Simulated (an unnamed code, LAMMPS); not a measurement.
# Hybrid functionals on Al2O3 with crystalline order left by the classical run (155 atoms), part 3 of 4

Aim: see how levels and forces of Al2O3 with crystalline order left by the classical run (155 atoms) change from semilocal to hybrid functionals, and at what cost.

unnamed code; Kohn-Sham DFT, PBE, PAW (set soft_2), plane waves.

The cell: 62 Al and 93 O. The quench rate of 20 K/ps is many orders above laboratory rates. The network of bonds at the start is that of the classical potential that made the cell. Sampling is at Γ alone, for a cell whose shortest periodic width is 11 Å.

So far. Step 6 (Functional LDA): Forces differ from the reference by 81 meV/Å r.m.s., 19 % of their size; the pressure by -11 GPa and the gap by -0.077 eV. Step 7 (Functional PBE0): Forces differ from the reference by 78 meV/Å r.m.s., 18 % of their size; the pressure by -7.3 GPa and the gap by +2.6 eV. It took 9.6 min and 17 cycles; the reference's time can't be set against it, since the two runs asked for unlike analyses.

**8. Functional PBEsol**

PBEsol restores the gradient expansion of exchange for slowly varying densities and usually gives shorter bonds in solids than PBE.

This step: Kohn-Sham DFT, PBEsol, PAW (set soft_2), plane waves (unnamed code).

The input, input.yaml:

```yaml
crystal:
  lattice:
    - [11.3402, 0.0, 0.0]
    - [0.0, 11.3402, 0.0]
    - [0.0, 0.0, 11.3402]
  atoms:
    [... the 155 atom lines of step 3 ...]
kpoints:
  mp_grid: { grid: [1, 1, 1] }
hamiltonian:
  xc: pbesol
scf:
  occupations: { method: fermi_dirac, width: 0.025 }
output:
  forces: true
  stress: true
  populations: true
  dos:
    method: { smearing: { sigma: 0.08 } }
    de: 0.1
    projected: { site_lists: { Al: [Al], O: [O] } }
  eigenvalues: true
```

Run with:

```console
> dft run input.yaml --threads 4 --pin off --max-ram 8192MiB --backend cpu --events-out ev --progress --plain --runs-dir out
```

Numbers of over 12 decimals in the logs are rounded to 6 here.

Output:

```text
[...]
Crystal: 155 atoms, lattice volume = 1458.351 Å³
Basis set: ecut = 420 eV, 28425 PW (Γ), exchange–correlation on 160×160×160 points (8 copies of the dense FFT grid, shifted against one another)
Bands: 527, of which v1, the nominal top of the filled ones, is band 372 counted from 1 (371 counted from 0)
Symmetry: 1 space group operations
[...]
k-points: 1
[...]
SCF iter   1: F=—  HF=-84899.020795 eV  |F-HF|=—  |Δ(HF+E_count)|=         —  Δρ=1.46e-2  dr2=2.51e0  ethr=1.77e-3  ⟨swp⟩=6.0  Hψ=2333  notcnv=0  defer=94
[...]
SCF iter   7: F=—  HF=-84898.262952 eV  |F-HF|=—  |Δ(HF+E_count)|=   1.98e-3  Δρ=7.74e-6  dr2=6.99e-7  ethr=9.50e-10  ⟨swp⟩=2.0  Hψ=899  notcnv=0  defer=148
SCF iter   8: F=-84898.262951 eV  HF=-84898.262951 eV  |F-HF|=4.71e-8  |Δ(HF+E_count)|=   3.41e-8  Δρ=2.38e-6  dr2=7.23e-8  ethr=1.34e-11  ⟨swp⟩=18.0  Hψ=3555  notcnv=0
SCF 1 converged in 8 iterations: F = -84898.262951 eV  dr2 = 7.23e-8
[...]
SCF converged after 8 iterations
Free energy (F): -84898.262951 eV
[...]
Internal energy: -84898.262951 eV  (E = F + TS)
E sigma→0 (E₀):  -84898.262951 eV
Fermi energy:    9.166254 eV
[...]
Σ components = -84898.262951   (vs F -84898.262951, Δ=0.00e0)
--- Forces (eV/Å), atoms counted from 1 ---
  atom   1  Al     0.20825255    -0.39018628    -0.41286900
  atom   2  Al    -0.19315800    -0.09621160    -0.06878184
  atom   3  Al    -0.25157060     0.06737717    -0.29853102
  atom   4  Al    -0.11772596     0.10578908     0.21214271
[...]
atom 155  O      0.13599031     0.64571642     0.59617609
  max |Σ_I F_I| component: 7.73e-5 eV/Å
--- Stress (GPa, compression-positive) ---
       -0.548958      -2.605604       1.145580
       -2.605598      -2.264464       2.277478
        1.145579       2.277468       5.133840
  P = ⅓ Tr σ = 0.7735 GPa (7.735 kbar)
--- Band table (eV) ---
[...]
--- Löwdin populations: 155 sites ---
  site symbol       q [e]
     0     Al      1.6925
     1     Al      1.6804
     2     Al      1.7585
[...]
154      O      6.8185
  spilling = 0.008365 (of n_electrons = 744.000000)
```

The job ended after 34 s (4 threads of Intel Xeon Platinum 8375C at 2.90GHz (Ice Lake), shared host; peak memory 2.4 GiB; 2.1 min of CPU time).

Forces differ from the reference by 24 meV/Å r.m.s., 5.5 % of their size; the pressure by -4.8 GPa and the gap by -0.099 eV. It took 34 s and 8 cycles; the reference's time can't be set against it, since the two runs asked for unlike analyses.

**9. A run with a doubtful setting**

A doubtful change is made on purpose, to see how the program answers.

This step: Kohn-Sham DFT, PBE, PAW (set soft_2), localised support functions (low), truncated density matrix (unnamed code).

input.yaml, the sections that differ from step 8:

```yaml
hamiltonian:
  xc: pbe
scf:
  occupations: { method: fermi_dirac, width: 0.025 }
  eigensolver:
    kind:
      support_functions: { accuracy: low, density_matrix: { truncated: {} } }
  max_iter: 60
output:
  forces: true
  eigenvalues: true
  populations: true
# crystal, kpoints: as in step 8
```

Output:

```text
Error: 2 input errors — fix all and re-run
  1. scf.eigensolver.kind.support_functions.density_matrix.truncated with output.eigenvalues: true / output.band_residual_tolerance — output.eigenvalues: true solves for levels over bands that are not computed with a truncated density matrix; leave output.eigenvalues out, or use density_matrix: full
  2. scf.eigensolver.kind.support_functions.density_matrix.truncated with output.populations / output.dos.projected / output.hubbard — populations and occupation matrices are of bands that are not computed with a truncated density matrix; use density_matrix: full
```

Run time: 0.04 s. Hardware: 4 threads; peak memory 0.075 GiB.

The run ended with an error.

The program's message: “Error: 2 input errors — fix all and re-run”

The fault in the input: levels asked of a truncated density matrix (support_functions.accuracy = "low" and support_functions.density_matrix.truncated = {}). The fix is to ask for no levels or populations, or keep the full density matrix.

**10. Changed: basis.ecutwfc = "58.8 Ry" and scf.initial_density.chi_scale = 0.3**

Changed here: basis.ecutwfc = "58.8 Ry" and scf.initial_density.chi_scale = 0.3.

This step: Kohn-Sham DFT, PBE, PAW (set soft_2), plane waves (unnamed code).

input.yaml, the sections that differ from step 9:

```yaml
scf:
  occupations: { method: fermi_dirac, width: 0.025 }
  initial_density: { chi_scale: 0.3 }
output:
  forces: true
  stress: true
  populations: true
  dos:
    method: { smearing: { sigma: 0.1 } }
    de: 0.1
    projected: { site_lists: { Al: [Al], O: [O] } }
  eigenvalues: true
basis:
  ecutwfc: "58.8 Ry"
# crystal, kpoints, hamiltonian: as in step 9
```

Output:

```text
[...]
Crystal: 155 atoms, lattice volume = 1458.351 Å³
Basis set: ecut = 800.014756 eV, 74893 PW (Γ), exchange–correlation on 216×216×216 points (8 copies of the dense FFT grid, shifted against one another)
Bands: 527, of which v1, the nominal top of the filled ones, is band 372 counted from 1 (371 counted from 0)
Symmetry: 1 space group operations
[...]
k-points: 1
[...]
SCF iter   1: F=—  HF=-86309.069368 eV  |F-HF|=—  |Δ(HF+E_count)|=         —  Δρ=5.15e-2  dr2=3.41e1  ethr=3.10e-3  ⟨swp⟩=6.0  Hψ=2283  notcnv=0  defer=73
[...]
SCF iter   9: F=-86308.988894 eV  HF=-86308.988894 eV  |F-HF|=2.85e-8  |Δ(HF+E_count)|=   1.35e-7  Δρ=2.15e-6  dr2=5.99e-8  ethr=1.34e-11  ⟨swp⟩=22.0  Hψ=3407  notcnv=0
SCF 1 converged in 9 iterations: F = -86308.988894 eV  dr2 = 5.99e-8
[...]
SCF converged after 9 iterations
Free energy (F): -86308.988894 eV
[...]
Internal energy: -86308.988894 eV  (E = F + TS)
E sigma→0 (E₀):  -86308.988894 eV
Fermi energy:    9.343180 eV
[...]
--- Forces (eV/Å), atoms counted from 1 ---
  atom   1  Al     0.22042362    -0.39970864    -0.41195488
  atom   2  Al    -0.19050387    -0.09763957    -0.06386592
  atom   3  Al    -0.24767541     0.06489392    -0.29319683
  atom   4  Al    -0.10348844     0.09654460     0.21472901
  atom   5  Al    -0.35448102     0.01565184     0.34372868
  atom   6  Al     0.30230101    -0.43932142    -0.02934584
  atom   7  Al    -0.11556402    -0.17304571    -0.80931060
  atom   8  Al     0.17776089     0.04375619    -0.04541851
  atom   9  Al     0.36840866     0.09256600    -0.70415593
  atom  10  Al    -0.24140491     0.19332091    -0.48581478
  atom  11  Al    -0.40878110    -0.17287645    -0.82054335
  atom  12  Al     0.40065485    -0.26467299     0.47506306
  atom  13  Al     0.10170802     0.33612171    -0.04571922
  atom  14  Al     0.60256536    -0.28462665     0.34019728
[...]
atom 154  O      0.12036762    -0.48437284     0.39227867
  atom 155  O      0.11745815     0.66519706     0.58108334
  max |Σ_I F_I| component: 4.43e-5 eV/Å
--- Stress (GPa, compression-positive) ---
        4.251194      -2.659176       1.123006
       -2.659167       2.415294       2.293557
        1.123005       2.293544       9.970034
  P = ⅓ Tr σ = 5.5455 GPa (55.455 kbar)
--- Band table (eV) ---
[...]
--- Löwdin populations: 155 sites ---
  site symbol       q [e]
     0     Al      1.6672
     1     Al      1.6558
     2     Al      1.7337
[...]
154      O      6.8370
  spilling = 0.008166 (of n_electrons = 744.000000)
```

Run time: 70 s. Hardware: 4 threads; peak memory 5.1 GiB; 4.3 min of CPU time.

Forces differ from the reference by 0.82 meV/Å r.m.s., 0.19 % of their size; the energy by -4.0 meV/atom. It took 70 s and 9 cycles; the reference's time can't be set against it, since the two runs asked for unlike analyses.

**11. What each setting buys**

Each row is set against the plane-wave reference (Kohn-Sham DFT, PBE, PAW (set soft_2), plane waves; r.m.s. force component 0.436 eV/Å). Energies are set beside the reference only for runs with its functional, potentials and electron count. Times are for 4 threads of Intel Xeon Platinum 8375C at 2.90GHz (Ice Lake), shared host. The reference's time includes grids, which some other runs skip.

| run | Δ force, r.m.s. (meV/Å) | share of r.m.s. force (%) | Δ energy (meV/atom) | Δ pressure (GPa) | Δ gap (eV) | cycles | time | host memory (GiB) |
| --- | --- | --- | --- | --- | --- | --- | --- | --- |
| reference | - | - | - | - | - | 8 | 20 s | 2.4 |
| functional HSE06 | 77.4 | 17.7 | - | -7.23 | 1.81 | 16 | 8.2 min | 6.4 |
| functional r2SCAN (500 eV) | 61.2 | 14.0 | - | -6.55 | 0.782 | 9 | 67 s | 4.9 |
| functional LDA | 80.9 | 18.5 | - | -10.9 | -0.0768 | 9 | 20 s | 2.3 |
| functional PBE0 | 77.7 | 17.8 | - | -7.28 | 2.57 | 17 | 9.6 min | 6.4 |
| functional PBEsol | 23.8 | 5.46 | - | -4.78 | -0.0986 | 8 | 34 s | 2.4 |
| basis.ecutwfc = "58.8 Ry" and scf.initial_density.chi_scale = 0.3 | 0.818 | 0.188 | -3.97 | -0.0091 | 8.0e-4 | 9 | 70 s | 5.1 |

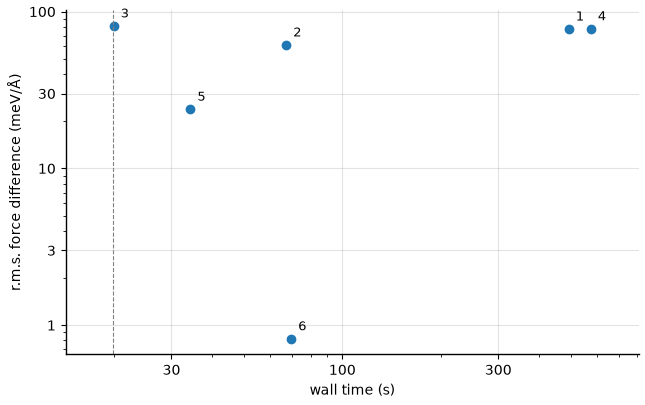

Force difference from the reference against wall time; the dashed line marks the reference's time. Points: 1 functional HSE06; 2 functional r2SCAN (500 eV); 3 functional LDA; 4 functional PBE0; 5 functional PBEsol; 6 basis.ecutwfc = "58.8 Ry" and scf.initial_density.chi_scale = 0.3.

**12. What the reference run shows**

The comparisons rest on this run, so its electronic structure is set out here.

Neighbours are counted within 2.43 Å (O-Al).

Length of the force by element and coordination:

| element | coordination | atoms | mean length of the force (eV/Å) | spread | least | most |
| --- | --- | --- | --- | --- | --- | --- |
| Al | all | 62 | 0.553 | 0.246 | 0.169 | 1.18 |
| Al | 4 | 14 | 0.445 | 0.213 | 0.169 | 0.873 |
| Al | 5 | 23 | 0.526 | 0.231 | 0.211 | 0.935 |
| Al | 6 | 25 | 0.637 | 0.247 | 0.173 | 1.18 |
| O | all | 93 | 0.781 | 0.313 | 0.149 | 1.54 |
| O | 3 | 52 | 0.824 | 0.321 | 0.149 | 1.54 |
| O | 4 | 40 | 0.737 | 0.291 | 0.201 | 1.43 |
| O | 5 | 1 | 0.303 | 0 | 0.303 | 0.303 |

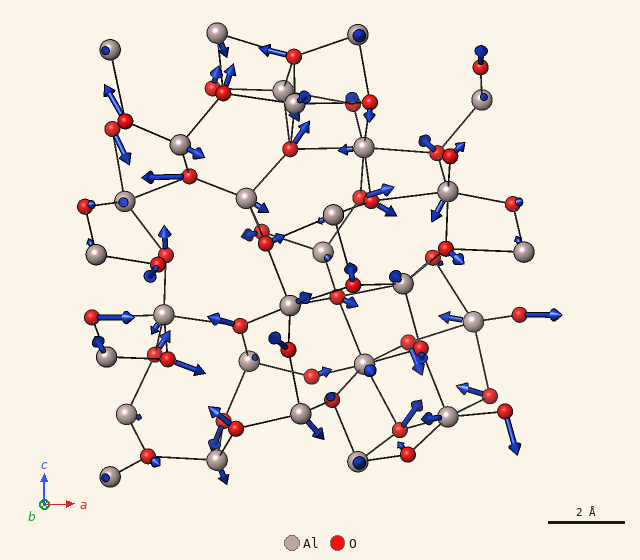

Forces as arrows; the longest in the cell is 1.54 eV/Å. Drawn is a slice 4 Å thick, seen along the normal of the ac plane.

Löwdin charges by element and coordination (they lack the spilled electrons, 0.039 e an atom on average):

| element | coordination | atoms | mean charge (e) | spread | least | most |
| --- | --- | --- | --- | --- | --- | --- |
| Al | all | 62 | 1.32 | 0.0355 | 1.27 | 1.40 |
| Al | 4 | 14 | 1.37 | 0.0236 | 1.32 | 1.40 |
| Al | 5 | 23 | 1.33 | 0.0157 | 1.30 | 1.37 |
| Al | 6 | 25 | 1.29 | 0.0157 | 1.27 | 1.33 |
| O | all | 93 | -0.817 | 0.0196 | -0.859 | -0.765 |
| O | 3 | 52 | -0.831 | 0.0123 | -0.859 | -0.804 |
| O | 4 | 40 | -0.800 | 0.0102 | -0.829 | -0.779 |
| O | 5 | 1 | -0.765 | 0 | -0.765 | -0.765 |

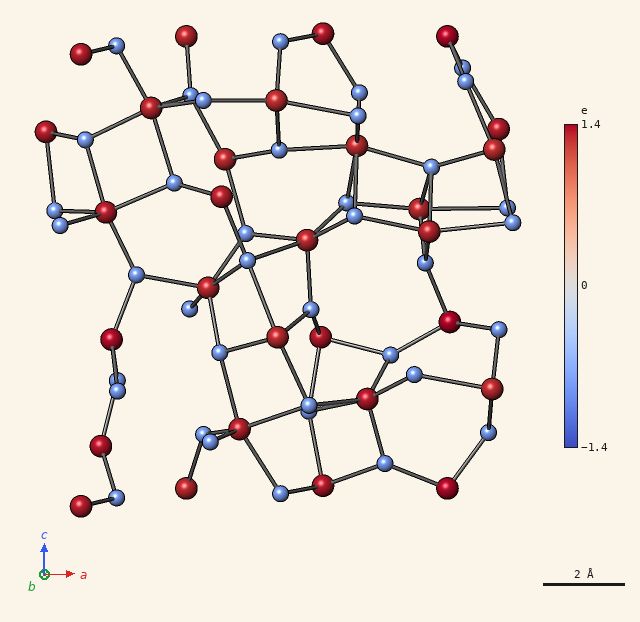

Atoms coloured by Löwdin charge. Drawn is a slice 4 Å thick, seen along the normal of the ac plane.

States in the cell by windows of 1 eV, zero at the Fermi level; the larger projections on atomic orbitals stand beside the total:

| from (eV) | to (eV) | total | O p | Al p | Al s |
| --- | --- | --- | --- | --- | --- |
| -10 | -9 | 11.7 | 8.6 | 0.8 | 2.0 |
| -9 | -8 | 61.7 | 46.0 | 5.5 | 8.4 |
| -8 | -7 | 68.6 | 52.7 | 9.1 | 4.3 |
| -7 | -6 | 77.4 | 62.7 | 9.5 | 2.6 |
| -6 | -5 | 92.0 | 79.6 | 8.4 | 1.6 |
| -5 | -4 | 108.4 | 100.0 | 5.3 | 0.7 |
| -4 | -3 | 95.7 | 91.5 | 2.1 | 0.3 |
| -3 | -2 | 42.0 | 40.7 | 0.6 | 0.1 |
| -2 | -1 | 0.5 | 0.5 | 0.0 | 0.0 |
| -1 | 1 | 0.0 | 0.0 | 0.0 | 0.0 |
| 1 | 2 | 0.3 | 0.0 | 0.0 | 0.2 |
| 2 | 3 | 1.7 | 0.0 | 0.0 | 1.0 |
| 3 | 4 | 4.1 | 0.7 | 1.2 | 1.0 |
| 4 | 5 | 22.3 | 3.2 | 8.3 | 4.8 |

The curve was stored every 0.100 eV, coarse against its broadening of 0.08 eV, so these counts are rough.

Between -22 and -10 eV lie 186 more states.

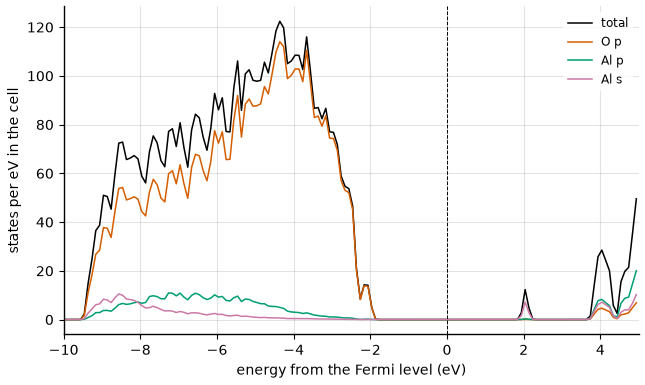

Total and projected density of states, with the broadening of the input.

The levels nearest the highest filled one (over half full), pooled over k-points and spins:

| level less the highest filled one (eV) | occupation |
| --- | --- |
| -0.477 | 2 |
| -0.41 | 2 |
| -0.404 | 2 |
| -0.336 | 2 |
| -0.137 | 2 |
| 0 | 2 |
| 4.10 | 0 |
| 5.92 | 0 |
| 6.00 | 0 |
| 6.07 | 0 |
| 6.13 | 0 |
| 6.22 | 0 |

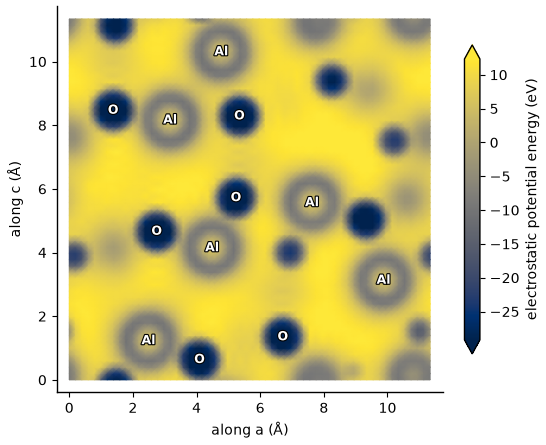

Electrostatic potential energy in the ac plane at fractional y = 0.264, with atoms of Al and O within 0.2 Å of it. With pseudopotentials it is smooth inside the atoms' cores, unlike the true potential. The map starts off the cell's origin, so that atoms lie inside it.

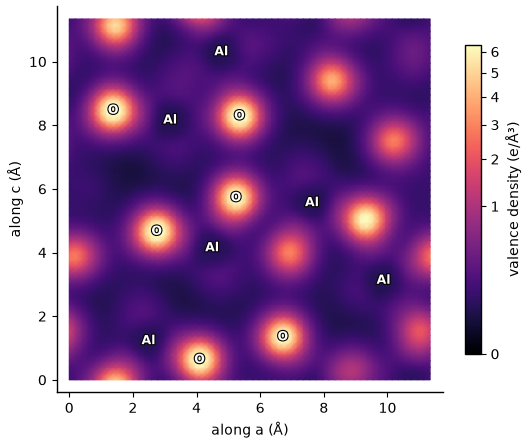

Valence density in the ac plane at fractional y = 0.264, with atoms of Al and O within 0.2 Å of it. It is the smooth field of the valence electrons, not physical close to the nuclei. The map starts off the cell's origin, so that atoms lie inside it. The colour scale is stretched toward low values.

Mean Löwdin charges: Al +1.32, O -0.82 e (they miss 0.81 % of the electrons, so they add up to more than the cell's charge). The largest share in the top eV of filled states is O p (98 % of the projected weight), and in the lowest eV of empty states Al s (60 % of the projected weight).

[end of part 3 of 4]

[Logs are printed without paths, hosts, clocks, repeated set-up lines and the standing remarks that a program may print on its own settings, such as how far it seeks lower states.]

[Hosts, paths, dates, database ids (printed as entryN), source tags and the programs' standing remarks are cut or masked in the printed files.]
